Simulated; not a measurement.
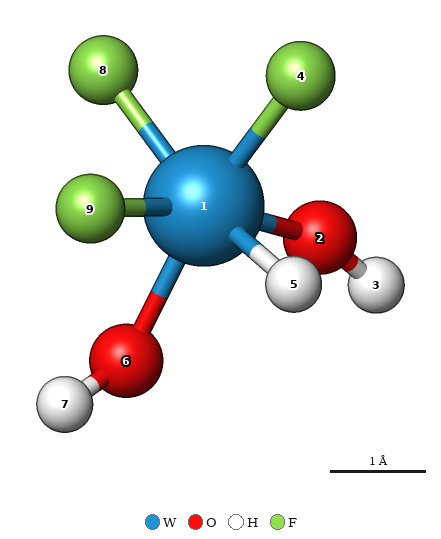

The starting structure (ball-and-stick view, seen at a tilt; atoms are numbered from 1 in the order of the input). Sticks mark near contacts. Bond lengths as drawn: F–W 1.87 to 1.89 Å, H–O 0.96 to 0.97 Å, H–W 1.71 Å and O–W 1.82 to 1.87 Å.

# Molecular dynamics of WH$_{3}$O$_{2}$F$_{3}$ (part 1 of 3)

- system: WH$_{3}$O$_{2}$F$_{3}$
- method: RKS PBE0/def2-SVP

It belongs to a series of runs on one base structure; here: dynamics from the start. Figures and captions count atoms from 1; the log counts them from 0 in places.

What the program printed
```
Engine: dft, aarch64-unknown-linux-gnu
Functional definition: PBE0
  parameter a = 0.25
  parameter kappa = 0.804
  parameter beta = 0.06672455060314922
  exchange = (1 - a)*pbe_x(kappa = kappa, mu = beta*pi^2/3) + a*exact_x
  correlation = pbe_c(beta = beta)
1219 factors; integrals over basis functions are off by at most 3.1e-4 eV
mean field evaluation 1: about -14088.2661 eV, gradient 8.8e1 eV
mean field evaluation 2: about -13986.2177 eV, gradient 2.5e2 eV
mean field evaluation 4: about -14101.4078 eV, gradient 1.8e1 eV
mean field evaluation 8: about -14102.0378 eV, gradient 5.2e-1 eV
mean field evaluation 16: about -14102.0384 eV, gradient 3.4e-4 eV
mean field -14102.03836961 eV, -518.2403513783 hartree, gradient 5.5e-5 eV, S^2 0.000000; 0 other end points of the search recorded, 0 dependent functions left out
the calculation of the forces begins
reference -14102.03842430 eV, -518.2403533881 hartree; 30, 30 occupied and 87, 87 virtual orbitals, 1219 factors
md step     0: t =     0.00 fs  T =   400.0 K  F+E_penalty+E_count = -14102.03836961 eV  E_kin = 0.361928 eV  conserved = -14101.67644161 eV  (31 SCF iters)
these checks for a lower state are left out or cut short: starts, cluster_reference, orbital_swaps, neighbouring_geometries, increment
1219 factors; integrals over basis functions are off by at most 3.1e-4 eV
mean field -14102.03567873 eV, -518.2402524903 hartree, gradient 1.5e-5 eV, S^2 0.000000; 0 other end points of the search recorded, 0 dependent functions left out
the calculation of the forces begins
reference -14102.03573347 eV, -518.2402545018 hartree; 30, 30 occupied and 87, 87 virtual orbitals, 1219 factors
md step     1: t =     0.50 fs  T =   397.1 K  F+E_penalty+E_count = -14102.03567873 eV  E_kin = 0.359277 eV  conserved = -14101.67640221 eV  (35 SCF iters)
[... from here on the SCF iterations and repeated set-up lines of each step are left out, up to the last step ...]
md step     2: t =     1.00 fs  T =   388.9 K  F+E_penalty+E_count = -14102.02816953 eV  E_kin = 0.351897 eV  conserved = -14101.67627254 eV  (35 SCF iters)
md step     3: t =     1.50 fs  T =   377.7 K  F+E_penalty+E_count = -14102.01789176 eV  E_kin = 0.341777 eV  conserved = -14101.67611463 eV  (36 SCF iters)
md step     4: t =     2.00 fs  T =   366.1 K  F+E_penalty+E_count = -14102.00730966 eV  E_kin = 0.331297 eV  conserved = -14101.67601218 eV  (36 SCF iters)
md step     5: t =     2.50 fs  T =   355.9 K  F+E_penalty+E_count = -14101.99803277 eV  E_kin = 0.322019 eV  conserved = -14101.67601414 eV  (36 SCF iters)
md step     6: t =     3.00 fs  T =   347.0 K  F+E_penalty+E_count = -14101.99007449 eV  E_kin = 0.313974 eV  conserved = -14101.67610032 eV  (36 SCF iters)
md step     7: t =     3.50 fs  T =   338.1 K  F+E_penalty+E_count = -14101.98214510 eV  E_kin = 0.305945 eV  conserved = -14101.67620048 eV  (36 SCF iters)
md step     8: t =     4.00 fs  T =   327.6 K  F+E_penalty+E_count = -14101.97270151 eV  E_kin = 0.296454 eV  conserved = -14101.67624798 eV  (36 SCF iters)
md step     9: t =     4.50 fs  T =   314.7 K  F+E_penalty+E_count = -14101.96097107 eV  E_kin = 0.284753 eV  conserved = -14101.67621829 eV  (36 SCF iters)
md step    10: t =     5.00 fs  T =   299.7 K  F+E_penalty+E_count = -14101.94735143 eV  E_kin = 0.271219 eV  conserved = -14101.67613282 eV  (36 SCF iters)
md step    11: t =     5.50 fs  T =   284.1 K  F+E_penalty+E_count = -14101.93311577 eV  E_kin = 0.257081 eV  conserved = -14101.67603508 eV  (36 SCF iters)
md step    12: t =     6.00 fs  T =   269.4 K  F+E_penalty+E_count = -14101.91974535 eV  E_kin = 0.243778 eV  conserved = -14101.67596778 eV  (36 SCF iters)
md step    13: t =     6.50 fs  T =   256.7 K  F+E_penalty+E_count = -14101.90825804 eV  E_kin = 0.232301 eV  conserved = -14101.67595723 eV  (36 SCF iters)
md step    14: t =     7.00 fs  T =   246.2 K  F+E_penalty+E_count = -14101.89878504 eV  E_kin = 0.222777 eV  conserved = -14101.67600767 eV  (36 SCF iters)
md step    15: t =     7.50 fs  T =   237.0 K  F+E_penalty+E_count = -14101.89050846 eV  E_kin = 0.214409 eV  conserved = -14101.67609937 eV  (36 SCF iters)
md step    16: t =     8.00 fs  T =   227.4 K  F+E_penalty+E_count = -14101.88198735 eV  E_kin = 0.205796 eV  conserved = -14101.67619124 eV  (36 SCF iters)
md step    17: t =     8.50 fs  T =   216.2 K  F+E_penalty+E_count = -14101.87181185 eV  E_kin = 0.195579 eV  conserved = -14101.67623329 eV  (32 SCF iters)
md step    18: t =     9.00 fs  T =   202.5 K  F+E_penalty+E_count = -14101.85938262 eV  E_kin = 0.183194 eV  conserved = -14101.67618907 eV  (36 SCF iters)
md step    19: t =     9.50 fs  T =   187.2 K  F+E_penalty+E_count = -14101.84545203 eV  E_kin = 0.169389 eV  conserved = -14101.67606255 eV  (36 SCF iters)
md step    20: t =    10.00 fs  T =   172.5 K  F+E_penalty+E_count = -14101.83202487 eV  E_kin = 0.156115 eV  conserved = -14101.67590997 eV  (36 SCF iters)
md step    21: t =    10.50 fs  T =   161.0 K  F+E_penalty+E_count = -14101.82148220 eV  E_kin = 0.145670 eV  conserved = -14101.67581235 eV  (37 SCF iters)
md step    22: t =    11.00 fs  T =   154.2 K  F+E_penalty+E_count = -14101.81534636 eV  E_kin = 0.139524 eV  conserved = -14101.67582218 eV  (37 SCF iters)
md step    23: t =    11.50 fs  T =   152.0 K  F+E_penalty+E_count = -14101.81348735 eV  E_kin = 0.137562 eV  conserved = -14101.67592532 eV  (37 SCF iters)
md step    24: t =    12.00 fs  T =   152.8 K  F+E_penalty+E_count = -14101.81433371 eV  E_kin = 0.138281 eV  conserved = -14101.67605282 eV  (37 SCF iters)
md step    25: t =    12.50 fs  T =   154.5 K  F+E_penalty+E_count = -14101.81590496 eV  E_kin = 0.139772 eV  conserved = -14101.67613272 eV  (37 SCF iters)
md step    26: t =    13.00 fs  T =   155.6 K  F+E_penalty+E_count = -14101.81691392 eV  E_kin = 0.140780 eV  conserved = -14101.67613347 eV  (37 SCF iters)
md step    27: t =    13.50 fs  T =   156.1 K  F+E_penalty+E_count = -14101.81728240 eV  E_kin = 0.141212 eV  conserved = -14101.67607069 eV  (37 SCF iters)
md step    28: t =    14.00 fs  T =   156.9 K  F+E_penalty+E_count = -14101.81793136 eV  E_kin = 0.141944 eV  conserved = -14101.67598732 eV  (37 SCF iters)
md step    29: t =    14.50 fs  T =   159.4 K  F+E_penalty+E_count = -14101.82012572 eV  E_kin = 0.144197 eV  conserved = -14101.67592885 eV  (37 SCF iters)
md step    30: t =    15.00 fs  T =   164.5 K  F+E_penalty+E_count = -14101.82475850 eV  E_kin = 0.148832 eV  conserved = -14101.67592649 eV  (36 SCF iters)
md step    31: t =    15.50 fs  T =   172.3 K  F+E_penalty+E_count = -14101.83185328 eV  E_kin = 0.155865 eV  conserved = -14101.67598844 eV  (36 SCF iters)
md step    32: t =    16.00 fs  T =   181.6 K  F+E_penalty+E_count = -14101.84042963 eV  E_kin = 0.164331 eV  conserved = -14101.67609831 eV  (36 SCF iters)
md step    33: t =    16.50 fs  T =   190.7 K  F+E_penalty+E_count = -14101.84877199 eV  E_kin = 0.172556 eV  conserved = -14101.67621632 eV  (36 SCF iters)
md step    34: t =    17.00 fs  T =   197.6 K  F+E_penalty+E_count = -14101.85506025 eV  E_kin = 0.178770 eV  conserved = -14101.67629073 eV  (36 SCF iters)
md step    35: t =    17.50 fs  T =   201.0 K  F+E_penalty+E_count = -14101.85817731 eV  E_kin = 0.181898 eV  conserved = -14101.67627914 eV  (32 SCF iters)
md step    36: t =    18.00 fs  T =   201.3 K  F+E_penalty+E_count = -14101.85834496 eV  E_kin = 0.182168 eV  conserved = -14101.67617725 eV  (36 SCF iters)
md step    37: t =    18.50 fs  T =   200.2 K  F+E_penalty+E_count = -14101.85716102 eV  E_kin = 0.181128 eV  conserved = -14101.67603335 eV  (36 SCF iters)
md step    38: t =    19.00 fs  T =   199.9 K  F+E_penalty+E_count = -14101.85683695 eV  E_kin = 0.180907 eV  conserved = -14101.67592971 eV  (36 SCF iters)
md step    39: t =    19.50 fs  T =   202.3 K  F+E_penalty+E_count = -14101.85895441 eV  E_kin = 0.183026 eV  conserved = -14101.67592862 eV  (37 SCF iters)
md step    40: t =    20.00 fs  T =   207.2 K  F+E_penalty+E_count = -14101.86353084 eV  E_kin = 0.187503 eV  conserved = -14101.67602809 eV  (37 SCF iters)
md step    41: t =    20.50 fs  T =   213.2 K  F+E_penalty+E_count = -14101.86905158 eV  E_kin = 0.192887 eV  conserved = -14101.67616465 eV  (37 SCF iters)
md step    42: t =    21.00 fs  T =   217.9 K  F+E_penalty+E_count = -14101.87341919 eV  E_kin = 0.197157 eV  conserved = -14101.67626214 eV  (37 SCF iters)
md step    43: t =    21.50 fs  T =   219.8 K  F+E_penalty+E_count = -14101.87511466 eV  E_kin = 0.198836 eV  conserved = -14101.67627905 eV  (37 SCF iters)
md step    44: t =    22.00 fs  T =   218.4 K  F+E_penalty+E_count = -14101.87385369 eV  E_kin = 0.197631 eV  conserved = -14101.67622261 eV  (37 SCF iters)
md step    45: t =    22.50 fs  T =   214.8 K  F+E_penalty+E_count = -14101.87050221 eV  E_kin = 0.194371 eV  conserved = -14101.67613170 eV  (37 SCF iters)
md step    46: t =    23.00 fs  T =   210.5 K  F+E_penalty+E_count = -14101.86648208 eV  E_kin = 0.190430 eV  conserved = -14101.67605234 eV  (37 SCF iters)
md step    47: t =    23.50 fs  T =   206.7 K  F+E_penalty+E_count = -14101.86304673 eV  E_kin = 0.187028 eV  conserved = -14101.67601866 eV  (37 SCF iters)
md step    48: t =    24.00 fs  T =   204.1 K  F+E_penalty+E_count = -14101.86072847 eV  E_kin = 0.184684 eV  conserved = -14101.67604435 eV  (37 SCF iters)
md step    49: t =    24.50 fs  T =   202.2 K  F+E_penalty+E_count = -14101.85911732 eV  E_kin = 0.182998 eV  conserved = -14101.67611887 eV  (37 SCF iters)
md step    50: t =    25.00 fs  T =   199.8 K  F+E_penalty+E_count = -14101.85703558 eV  E_kin = 0.180827 eV  conserved = -14101.67620821 eV  (36 SCF iters)
md step    51: t =    25.50 fs  T =   195.4 K  F+E_penalty+E_count = -14101.85308570 eV  E_kin = 0.176822 eV  conserved = -14101.67626336 eV  (36 SCF iters)
md step    52: t =    26.00 fs  T =   188.1 K  F+E_penalty+E_count = -14101.84641952 eV  E_kin = 0.170179 eV  conserved = -14101.67624100 eV  (36 SCF iters)
md step    53: t =    26.50 fs  T =   178.2 K  F+E_penalty+E_count = -14101.83739778 eV  E_kin = 0.161266 eV  conserved = -14101.67613163 eV  (32 SCF iters)
md step    54: t =    27.00 fs  T =   167.7 K  F+E_penalty+E_count = -14101.82770860 eV  E_kin = 0.151730 eV  conserved = -14101.67597884 eV  (37 SCF iters)
md step    55: t =    27.50 fs  T =   159.0 K  F+E_penalty+E_count = -14101.81968702 eV  E_kin = 0.143824 eV  conserved = -14101.67586293 eV  (37 SCF iters)
md step    56: t =    28.00 fs  T =   153.9 K  F+E_penalty+E_count = -14101.81509876 eV  E_kin = 0.139249 eV  conserved = -14101.67585023 eV  (37 SCF iters)
md step    57: t =    28.50 fs  T =   152.7 K  F+E_penalty+E_count = -14101.81415344 eV  E_kin = 0.138210 eV  conserved = -14101.67594322 eV  (37 SCF iters)
md step    58: t =    29.00 fs  T =   154.0 K  F+E_penalty+E_count = -14101.81546564 eV  E_kin = 0.139386 eV  conserved = -14101.67607978 eV  (37 SCF iters)
md step    59: t =    29.50 fs  T =   155.6 K  F+E_penalty+E_count = -14101.81697881 eV  E_kin = 0.140798 eV  conserved = -14101.67618058 eV  (35 SCF iters)
md step    60: t =    30.00 fs  T =   155.8 K  F+E_penalty+E_count = -14101.81716270 eV  E_kin = 0.140962 eV  conserved = -14101.67620036 eV  (36 SCF iters)
md step    61: t =    30.50 fs  T =   154.3 K  F+E_penalty+E_count = -14101.81571908 eV  E_kin = 0.139574 eV  conserved = -14101.67614489 eV  (36 SCF iters)
md step    62: t =    31.00 fs  T =   151.9 K  F+E_penalty+E_count = -14101.81351587 eV  E_kin = 0.137461 eV  conserved = -14101.67605461 eV  (35 SCF iters)
md step    63: t =    31.50 fs  T =   150.3 K  F+E_penalty+E_count = -14101.81197183 eV  E_kin = 0.135994 eV  conserved = -14101.67597784 eV  (36 SCF iters)
md step    64: t =    32.00 fs  T =   150.7 K  F+E_penalty+E_count = -14101.81229739 eV  E_kin = 0.136347 eV  conserved = -14101.67595069 eV  (36 SCF iters)
md step    65: t =    32.50 fs  T =   153.5 K  F+E_penalty+E_count = -14101.81491642 eV  E_kin = 0.138929 eV  conserved = -14101.67598693 eV  (36 SCF iters)
md step    66: t =    33.00 fs  T =   158.2 K  F+E_penalty+E_count = -14101.81924494 eV  E_kin = 0.143170 eV  conserved = -14101.67607474 eV  (36 SCF iters)
md step    67: t =    33.50 fs  T =   163.2 K  F+E_penalty+E_count = -14101.82388858 eV  E_kin = 0.147711 eV  conserved = -14101.67617757 eV  (36 SCF iters)
md step    68: t =    34.00 fs  T =   166.9 K  F+E_penalty+E_count = -14101.82723019 eV  E_kin = 0.150986 eV  conserved = -14101.67624382 eV  (35 SCF iters)
md step    69: t =    34.50 fs  T =   168.0 K  F+E_penalty+E_count = -14101.82824085 eV  E_kin = 0.152012 eV  conserved = -14101.67622868 eV  (36 SCF iters)
md step    70: t =    35.00 fs  T =   166.9 K  F+E_penalty+E_count = -14101.82716201 eV  E_kin = 0.151038 eV  conserved = -14101.67612401 eV  (36 SCF iters)
md step    71: t =    35.50 fs  T =   165.4 K  F+E_penalty+E_count = -14101.82560339 eV  E_kin = 0.149626 eV  conserved = -14101.67597762 eV  (33 SCF iters)
md step    72: t =    36.00 fs  T =   165.7 K  F+E_penalty+E_count = -14101.82579502 eV  E_kin = 0.149920 eV  conserved = -14101.67587549 eV  (37 SCF iters)
md step    73: t =    36.50 fs  T =   169.5 K  F+E_penalty+E_count = -14101.82928766 eV  E_kin = 0.153402 eV  conserved = -14101.67588537 eV  (37 SCF iters)
md step    74: t =    37.00 fs  T =   176.8 K  F+E_penalty+E_count = -14101.83593597 eV  E_kin = 0.159930 eV  conserved = -14101.67600609 eV  (37 SCF iters)
md step    75: t =    37.50 fs  T =   185.4 K  F+E_penalty+E_count = -14101.84391333 eV  E_kin = 0.167745 eV  conserved = -14101.67616799 eV  (37 SCF iters)
md step    76: t =    38.00 fs  T =   192.8 K  F+E_penalty+E_count = -14101.85074831 eV  E_kin = 0.174463 eV  conserved = -14101.67628549 eV  (36 SCF iters)
md step    77: t =    38.50 fs  T =   197.1 K  F+E_penalty+E_count = -14101.85462099 eV  E_kin = 0.178310 eV  conserved = -14101.67631070 eV  (36 SCF iters)
md step    78: t =    39.00 fs  T =   197.7 K  F+E_penalty+E_count = -14101.85511185 eV  E_kin = 0.178861 eV  conserved = -14101.67625100 eV  (36 SCF iters)
md step    79: t =    39.50 fs  T =   195.6 K  F+E_penalty+E_count = -14101.85312099 eV  E_kin = 0.176971 eV  conserved = -14101.67614956 eV  (36 SCF iters)
md step    80: t =    40.00 fs  T =   192.5 K  F+E_penalty+E_count = -14101.85021135 eV  E_kin = 0.174153 eV  conserved = -14101.67605817 eV  (35 SCF iters)
md step    81: t =    40.50 fs  T =   189.9 K  F+E_penalty+E_count = -14101.84780008 eV  E_kin = 0.171784 eV  conserved = -14101.67601583 eV  (35 SCF iters)
md step    82: t =    41.00 fs  T =   188.4 K  F+E_penalty+E_count = -14101.84653869 eV  E_kin = 0.170500 eV  conserved = -14101.67603840 eV  (36 SCF iters)
md step    83: t =    41.50 fs  T =   187.8 K  F+E_penalty+E_count = -14101.84606430 eV  E_kin = 0.169950 eV  conserved = -14101.67611396 eV  (36 SCF iters)
md step    84: t =    42.00 fs  T =   186.8 K  F+E_penalty+E_count = -14101.84519487 eV  E_kin = 0.168990 eV  conserved = -14101.67620532 eV  (36 SCF iters)
md step    85: t =    42.50 fs  T =   183.8 K  F+E_penalty+E_count = -14101.84253260 eV  E_kin = 0.166273 eV  conserved = -14101.67625915 eV  (36 SCF iters)
md step    86: t =    43.00 fs  T =   178.0 K  F+E_penalty+E_count = -14101.83729487 eV  E_kin = 0.161064 eV  conserved = -14101.67623059 eV  (36 SCF iters)
md step    87: t =    43.50 fs  T =   170.1 K  F+E_penalty+E_count = -14101.82998436 eV  E_kin = 0.153869 eV  conserved = -14101.67611538 eV  (36 SCF iters)
md step    88: t =    44.00 fs  T =   161.9 K  F+E_penalty+E_count = -14101.82242048 eV  E_kin = 0.146454 eV  conserved = -14101.67596669 eV  (36 SCF iters)
md step    89: t =    44.50 fs  T =   155.9 K  F+E_penalty+E_count = -14101.81690477 eV  E_kin = 0.141033 eV  conserved = -14101.67587154 eV  (37 SCF iters)
md step    90: t =    45.00 fs  T =   153.6 K  F+E_penalty+E_count = -14101.81489898 eV  E_kin = 0.139008 eV  conserved = -14101.67589146 eV  (33 SCF iters)
md step    91: t =    45.50 fs  T =   154.8 K  F+E_penalty+E_count = -14101.81610274 eV  E_kin = 0.140088 eV  conserved = -14101.67601449 eV  (36 SCF iters)
md step    92: t =    46.00 fs  T =   157.5 K  F+E_penalty+E_count = -14101.81862975 eV  E_kin = 0.142465 eV  conserved = -14101.67616484 eV  (36 SCF iters)
md step    93: t =    46.50 fs  T =   159.0 K  F+E_penalty+E_count = -14101.82014386 eV  E_kin = 0.143883 eV  conserved = -14101.67626062 eV  (36 SCF iters)
md step    94: t =    47.00 fs  T =   157.9 K  F+E_penalty+E_count = -14101.81911900 eV  E_kin = 0.142856 eV  conserved = -14101.67626335 eV  (36 SCF iters)
md step    95: t =    47.50 fs  T =   153.9 K  F+E_penalty+E_count = -14101.81545958 eV  E_kin = 0.139272 eV  conserved = -14101.67618806 eV  (36 SCF iters)
```

Time and hardware: the PBE0/def2-SVP dynamics run behind this (9 atoms in its input) needed 8.8 min on 2 threads of Arm Neoverse V2, with a peak memory of 0.28 GiB. The command was `dft run input.yaml --threads 2 --pin off --max-ram 3072MiB --backend cpu --events-out ev --progress --plain --runs-dir out`. The host was shared, and the program was a development build.
